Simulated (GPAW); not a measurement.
## C$_{2}$H$_{6}$B: calculation of the molecule and its ions (part 1 of 2)

The run: calculation of the molecule and its ions of C$_{2}$H$_{6}$B, multiplicity 2. Method and program: LDA (PW92)/sz(dzp), UKS, scalar-relativistic datasets (GPAW 26.7.0).

The geometry comes from this level: GFN2-xTB.

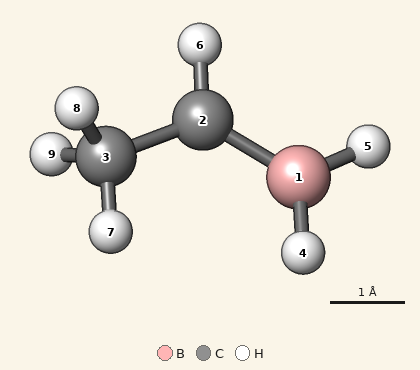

Figure 1. The structure (ball-and-stick view, seen at a tilt; atoms are numbered from 1 in the order of the input). Bond lengths as drawn: B–C 1.51 Å, B–H 1.17 Å, C–C 1.48 Å and C–H 1.09 Å.

The input (molecule.py)
```python
from ase.io import read
from gpaw import GPAW

system = read("molecule.xyz")
system.center(vacuum=4.5)

energies = {}
for name, charge, unpaired in [("neutral", 0, 1), ("oxidised", 1, 0)]:
    system.set_initial_magnetic_moments([unpaired / len(system)] * len(system))
    calculator = GPAW(mode="lcao",
                      basis="sz(dzp)",
                      h=0.25,
                      xc="LDA",
                      charge=charge,
                      occupations={"name": "fermi-dirac", "width": 0.01, "fixmagmom": unpaired > 0},
                      maxiter=100,
                      symmetry="off",
                      txt="-")
    system.calc = calculator
    energies[name] = system.get_potential_energy()
    print(f'{name:10} {energies[name]:12.5f} eV')

ip = energies["oxidised"] - energies["neutral"]
print(f"Vertical IP             {ip:.3f} eV")
```

File molecule.xyz
```
9

B     -0.786130     0.737560    -1.043860
C      0.212100     0.495400     0.062070
C      0.460780    -0.799840     0.728680
H     -1.314090    -0.170770    -1.566770
H     -1.034110     1.832180    -1.381310
H      0.831850     1.298890     0.448340
H     -0.168170    -1.589660     0.326660
H      1.511020    -1.087000     0.620420
H      0.286740    -0.716760     1.805780
```

Machine: 1 thread of Arm Neoverse V2, 24 GiB of memory available, shared host.

Launch command:
```bash
python molecule.py
```

Log
```
__  _  _
 | _ |_)|_||  |
 |__||  | ||/\| - 26.7.0

units:  Angstrom and eV
cores:  1
OpenMP: False

Versions:
  Python: 3.12.14
  ASE:    3.29.0
  Numpy:  2.5.5
  Scipy:  1.18.1
  Libxc:  7.0.0

        _gpaw.cpython-312-aarch64-linux-gnu.so

Input parameters:
  mode=LCAO(),
  basis={'default': 'sz(dzp)'},
  charge=0.0,
  h=0.25,
  maxiter=100,
  occupations=Occupations(name='fermi-dirac', width=0.01, fixmagmom=True),
  symmetry=Symmetry(point_group=False, time_reversal=False),
  xc=XC(name='LDA')
         .----------------------------.
        /|                            |
       / |                            |
      /  |                            |
     /   |                            |
    /    |                            |
   /     |                            |
  /      |                            |
 *       |                            |
 |       |                            |
 |       |         H  H               |
 |       |          C                 |
 |       |        H   H               |
 |       |        B                   |
 |       |      H                     |
 |       .----------------------------.
 |      /                            /
 |     /                            /
 |    /                            /
 |   /                            /
 |  /                            /
 | /                            /
 |/                            /
 *----------------------------*

Atoms  # Å, Bohr magnetons
|   | symbol |        x |        y |        z |    initial magnetic moments |
|---|--------|----------|----------|----------|-----------------------------|
| 0 |      B | 5.027960 | 6.827220 | 5.022910 | ( 0.0000,  0.0000,  0.1111) |
| 1 |      C | 6.026190 | 6.585060 | 6.128840 | ( 0.0000,  0.0000,  0.1111) |
| 2 |      C | 6.274870 | 5.289820 | 6.795450 | ( 0.0000,  0.0000,  0.1111) |
| 3 |      H | 4.500000 | 5.918890 | 4.500000 | ( 0.0000,  0.0000,  0.1111) |
| 4 |      H | 4.779980 | 7.921840 | 4.685460 | ( 0.0000,  0.0000,  0.1111) |
| 5 |      H | 6.645940 | 7.388550 | 6.515110 | ( 0.0000,  0.0000,  0.1111) |
| 6 |      H | 5.645920 | 4.500000 | 6.393430 | ( 0.0000,  0.0000,  0.1111) |
| 7 |      H | 7.325110 | 5.002660 | 6.687190 | ( 0.0000,  0.0000,  0.1111) |
| 8 |      H | 6.100830 | 5.372900 | 7.872550 | ( 0.0000,  0.0000,  0.1111) |

Unit cell  # Å
| periodic |         x |         y |         z |   lengths |    angles |
|----------|-----------|-----------|-----------|-----------|-----------|
|       no | 11.825110 |  0.000000 |  0.000000 | 11.825110 | 90.000000 |
|       no |  0.000000 | 12.421840 |  0.000000 | 12.421840 | 90.000000 |
|       no |  0.000000 |  0.000000 | 12.372550 | 12.372550 | 90.000000 |

Number of symmetries: 1
Symmetry operations  # r_c * U_cc + t_c -> r_c
|   | kind |            matrix            |
|---|------|------------------------------|
| 0 |  E   |  1, 0, 0,  0, 1, 0,  0, 0, 1 |

BZ-sampling:
  Number of BZ points: 1
  Number of IBZ points: 1

  Monkhorst-Pack size: [1, 1, 1]
  Monkhorst-Pack shift: [0, 0, 0]

K-points  # in reciprocal-cell coordinates
|   |                                coordinates |     weight |
|---|--------------------------------------------|------------|
| 0 | (  0.00000000,   0.00000000,   0.00000000) | 1.00000000 |

basis functions: 18
Spin-components: 2 (collinear spins)
Bands:           15
Projectors:      33
Spin-degeneracy: 1
Datatype:        <class 'float'>

  Storage: CPU
  Wave functions: 4_320 bytes (4_320 per core)

Parallelization:
  kpt:    1
  domain: 1
  band:   1

Density:
  Valence electrons: 17.0
  Components: 2
  Grid points: [48 48 48]
  Charge: 0.0  # |e|

Potential:
  Grid points: [48 48 48]

species:
  B:
    name:    Boron
    Z:       5.0
    valence: 3
    core:    2
    charge:  0.0  # [|e|]
    file:    B.LDA.gz
    compensation charges:
      type: gauss
      rc: 0.20  # [Å]
      lmax: 2
    cutoffs:
      filter: 1.14  # [Å]
      core: 1.42  # [Å]
    projectors
    | kind |    occ | energy [eV] | rcut [Å] |
    |------|--------|-------------|----------|
    |   2s |  2.000 |      -9.383 |    0.635 |
    |   2p |  1.000 |      -3.714 |    0.635 |
    |    s |        |      17.828 |    0.635 |
    |    p |        |      23.498 |    0.635 |
    |    d |        |       0.000 |    0.635 |

    LCAO basis set for B:
      Name: sz(dzp)
      File: B.dzp.basis.gz
      Number of radial functions: 2
      Number of spherical harmonics: 4
        l=0, rc=6.6719 Bohr: 2s-sz confined orbital
        l=1, rc=8.2188 Bohr: 2p-sz confined orbital
      Number of RI-basis functions 0

  C:
    name:    Carbon
    Z:       6.0
    valence: 4
    core:    2
    charge:  0.0  # [|e|]
    file:    C.LDA.gz
    compensation charges:
      type: gauss
      rc: 0.20  # [Å]
      lmax: 2
    cutoffs:
      filter: 1.14  # [Å]
      core: 1.14  # [Å]
    projectors
    | kind |    occ | energy [eV] | rcut [Å] |
    |------|--------|-------------|----------|
    |   2s |  2.000 |     -13.639 |    0.635 |
    |   2p |  2.000 |      -5.414 |    0.635 |
    |    s |        |      13.573 |    0.635 |
    |    p |        |      21.797 |    0.635 |
    |    d |        |       0.000 |    0.635 |

    LCAO basis set for C:
      Name: sz(dzp)
      File: C.dzp.basis.gz
      Number of radial functions: 2
      Number of spherical harmonics: 4
        l=0, rc=5.5469 Bohr: 2s-sz confined orbital
        l=1, rc=6.6719 Bohr: 2p-sz confined orbital
      Number of RI-basis functions 0

  H:
    name:    Hydrogen
    Z:       1.0
    valence: 1
    core:    0
    charge:  0.0  # [|e|]
    file:    H.LDA.gz
    compensation charges:
      type: gauss
      rc: 0.15  # [Å]
      lmax: 2
    cutoffs:
      filter: 0.85  # [Å]
      core: 0.53  # [Å]
    projectors
    | kind |    occ | energy [eV] | rcut [Å] |
    |------|--------|-------------|----------|
    |   1s |  1.000 |      -6.353 |    0.476 |
    |    s |        |      20.858 |    0.476 |
    |    p |        |       0.000 |    0.476 |

    LCAO basis set for H:
      Name: sz(dzp)
      File: H.dzp.basis.gz
      Number of radial functions: 1
      Number of spherical harmonics: 1
        l=0, rc=6.4219 Bohr: 1s-sz confined orbital
      Number of RI-basis functions 0

Reference energy: -2772.993109  # eV

eigensolver:
  <gpaw.new.lcao.eigensolver.LCAOEigensolver object at 0xf4baada4bc50>
density mixing:
  MSR1-Mixer
  Pratt-step length: 0.05
  Maximum mixing coefficient: 0.75
  Old densities: 10
  SVD Regularization: 0.005
  Good broyden scale: 1.0
  Trust region scale: 1.0
  Backstep threshold: 4.0
  History deletion threshold: 6.0
  Fourier metric: weight=20.0, sigma=0.015

occupation numbers:
  Fixed magnetic moment: 1.000
  Fermi-Dirac:
    width: 0.0100  # eV

FastPoissonSolver using
    Stencil: 6*3+1=19 point O(h^6) finite-difference Laplacian
    FFT axes: []
    FST axes: [np.int64(0), np.int64(1), np.int64(2)]

xc functional:
  name: None
interpolation: tri-quintic # 5. degree polynomial

         .----------------------------.
        /|                            |
       / |                            |
      /  |                            |
     /   |                            |
    /    |                            |
   /     |                            |
  /      |                            |
 *       |                            |
 |       |                            |
 |       |         H  H               |
 |       |          C                 |
 |       |        H   H               |
 |       |        B                   |
 |       |      H                     |
 |       .----------------------------.
 |      /                            /
 |     /                            /
 |    /                            /
 |   /                            /
 |  /                            /
 | /                            /
 |/                            /
 *----------------------------*

Atoms  # Å, Bohr magnetons
|   | symbol |        x |        y |        z |    initial magnetic moments |
|---|--------|----------|----------|----------|-----------------------------|
| 0 |      B | 5.027960 | 6.827220 | 5.022910 | ( 0.0000,  0.0000,  0.1111) |
| 1 |      C | 6.026190 | 6.585060 | 6.128840 | ( 0.0000,  0.0000,  0.1111) |
| 2 |      C | 6.274870 | 5.289820 | 6.795450 | ( 0.0000,  0.0000,  0.1111) |
| 3 |      H | 4.500000 | 5.918890 | 4.500000 | ( 0.0000,  0.0000,  0.1111) |
| 4 |      H | 4.779980 | 7.921840 | 4.685460 | ( 0.0000,  0.0000,  0.1111) |
| 5 |      H | 6.645940 | 7.388550 | 6.515110 | ( 0.0000,  0.0000,  0.1111) |
| 6 |      H | 5.645920 | 4.500000 | 6.393430 | ( 0.0000,  0.0000,  0.1111) |
| 7 |      H | 7.325110 | 5.002660 | 6.687190 | ( 0.0000,  0.0000,  0.1111) |
| 8 |      H | 6.100830 | 5.372900 | 7.872550 | ( 0.0000,  0.0000,  0.1111) |

Unit cell  # Å
| periodic |         x |         y |         z |   lengths |    angles |
|----------|-----------|-----------|-----------|-----------|-----------|
|       no | 11.825110 |  0.000000 |  0.000000 | 11.825110 | 90.000000 |
|       no |  0.000000 | 12.421840 |  0.000000 | 12.421840 | 90.000000 |
|       no |  0.000000 |  0.000000 | 12.372550 | 12.372550 | 90.000000 |

Number of symmetries: 1
Symmetry operations  # r_c * U_cc + t_c -> r_c
|   | kind |            matrix            |
|---|------|------------------------------|
| 0 |  E   |  1, 0, 0,  0, 1, 0,  0, 0, 1 |

BZ-sampling:
  Number of BZ points: 1
  Number of IBZ points: 1

  Monkhorst-Pack size: [1, 1, 1]
  Monkhorst-Pack shift: [0, 0, 0]

K-points  # in reciprocal-cell coordinates
|   |                                coordinates |     weight |
|---|--------------------------------------------|------------|
| 0 | (  0.00000000,   0.00000000,   0.00000000) | 1.00000000 |

basis functions: 18
Spin-components: 2 (collinear spins)
Bands:           15
Projectors:      33
Spin-degeneracy: 1
Datatype:        <class 'float'>

  Storage: CPU
  Wave functions: 4_320 bytes (4_320 per core)

Parallelization:
  kpt:    1
  domain: 1
  band:   1

Density:
  Valence electrons: 17.0
  Components: 2
  Grid points: [48 48 48]
  Charge: 0.0  # |e|

Potential:
  Grid points: [48 48 48]

species:
  B:
    name:    Boron
    Z:       5.0
    valence: 3
    core:    2
    charge:  0.0  # [|e|]
    file:    B.LDA.gz
    compensation charges:
      type: gauss
      rc: 0.20  # [Å]
      lmax: 2
    cutoffs:
      filter: 1.14  # [Å]
      core: 1.42  # [Å]
    projectors
    | kind |    occ | energy [eV] | rcut [Å] |
    |------|--------|-------------|----------|
    |   2s |  2.000 |      -9.383 |    0.635 |
    |   2p |  1.000 |      -3.714 |    0.635 |
    |    s |        |      17.828 |    0.635 |
    |    p |        |      23.498 |    0.635 |
    |    d |        |       0.000 |    0.635 |

    LCAO basis set for B:
      Name: sz(dzp)
      File: B.dzp.basis.gz
      Number of radial functions: 2
      Number of spherical harmonics: 4
        l=0, rc=6.6719 Bohr: 2s-sz confined orbital
        l=1, rc=8.2188 Bohr: 2p-sz confined orbital
      Number of RI-basis functions 0

  C:
    name:    Carbon
    Z:       6.0
    valence: 4
    core:    2
    charge:  0.0  # [|e|]
    file:    C.LDA.gz
    compensation charges:
      type: gauss
      rc: 0.20  # [Å]
      lmax: 2
    cutoffs:
      filter: 1.14  # [Å]
      core: 1.14  # [Å]
    projectors
    | kind |    occ | energy [eV] | rcut [Å] |
    |------|--------|-------------|----------|
    |   2s |  2.000 |     -13.639 |    0.635 |
    |   2p |  2.000 |      -5.414 |    0.635 |
    |    s |        |      13.573 |    0.635 |
    |    p |        |      21.797 |    0.635 |
    |    d |        |       0.000 |    0.635 |

    LCAO basis set for C:
      Name: sz(dzp)
      File: C.dzp.basis.gz
      Number of radial functions: 2
      Number of spherical harmonics: 4
        l=0, rc=5.5469 Bohr: 2s-sz confined orbital
        l=1, rc=6.6719 Bohr: 2p-sz confined orbital
      Number of RI-basis functions 0

  H:
    name:    Hydrogen
    Z:       1.0
    valence: 1
    core:    0
    charge:  0.0  # [|e|]
    file:    H.LDA.gz
    compensation charges:
      type: gauss
      rc: 0.15  # [Å]
      lmax: 2
    cutoffs:
      filter: 0.85  # [Å]
      core: 0.53  # [Å]
    projectors
    | kind |    occ | energy [eV] | rcut [Å] |
    |------|--------|-------------|----------|
    |   1s |  1.000 |      -6.353 |    0.476 |
    |    s |        |      20.858 |    0.476 |
    |    p |        |       0.000 |    0.476 |

    LCAO basis set for H:
      Name: sz(dzp)
      File: H.dzp.basis.gz
      Number of radial functions: 1
      Number of spherical harmonics: 1
        l=0, rc=6.4219 Bohr: 1s-sz confined orbital
      Number of RI-basis functions 0

Reference energy: -2772.993109  # eV

eigensolver:
  <gpaw.new.lcao.eigensolver.LCAOEigensolver object at 0xf4baa64d1670>
density mixing:
  MSR1-Mixer
  Pratt-step length: 0.05
  Maximum mixing coefficient: 0.75
  Old densities: 10
  SVD Regularization: 0.005
  Good broyden scale: 1.0
  Trust region scale: 1.0
  Backstep threshold: 4.0
  History deletion threshold: 6.0
  Fourier metric: weight=20.0, sigma=0.015

occupation numbers:
  Fixed magnetic moment: 1.000
  Fermi-Dirac:
    width: 0.0100  # eV

FastPoissonSolver using
    Stencil: 6*3+1=19 point O(h^6) finite-difference Laplacian
    FFT axes: []
    FST axes: [np.int64(0), np.int64(1), np.int64(2)]

xc functional:
  name: None
interpolation: tri-quintic # 5. degree polynomial

Initialization done in: 1.411 s

convergence criteria:
- Maximum [total energy] change in last 3 cyles: 0.0005 eV / valence electron
- Maximum integral of absolute [dens]ity change: 0.0001 electrons / valence electron
- Maximum integral of absolute [eigenst]ate change: 4e-08 eV^2 / valence electron
maximum number of iterations: 100

SCF iterations
|iter     |     time |      energy | eigst |  dens |  magmom |
|---------|----------|-------------|-------|-------|---------|
|iter:   1| 00:00:02 |  -37.535934 |      c|       |  +0.9990|
|iter:   2| 00:00:02 |  -37.521311 |      c| -0.76 |  +0.9991|
|iter:   3| 00:00:02 |  -37.550942 |      c| -0.79 |  +0.9998|
|iter:   4| 00:00:02 |  -37.574851 |      c| -1.38 |  +1.0000|
|iter:   5| 00:00:02 |  -37.576914 |      c| -1.96 |  +1.0000|
|iter:   6| 00:00:03 |  -37.577023c|      c| -2.54 |  +1.0000|
|iter:   7| 00:00:03 |  -37.577048c|      c| -3.02 |  +1.0000|
|iter:   8| 00:00:03 |  -37.577052c|      c| -3.46 |  +1.0000|
|iter:   9| 00:00:04 |  -37.577053c|      c| -4.09c|  +1.0000|

Converged in 9 steps
SCF loop duration: 1.976 s (0.220 s/step)
Energy contributions relative to reference atoms: (reference = -2772.993109)
```

Cost: the GPAW run behind this (9 atoms in its input) took 6.2 s of wall time on one thread of Arm Neoverse V2. The machine was shared, so the time is rough.
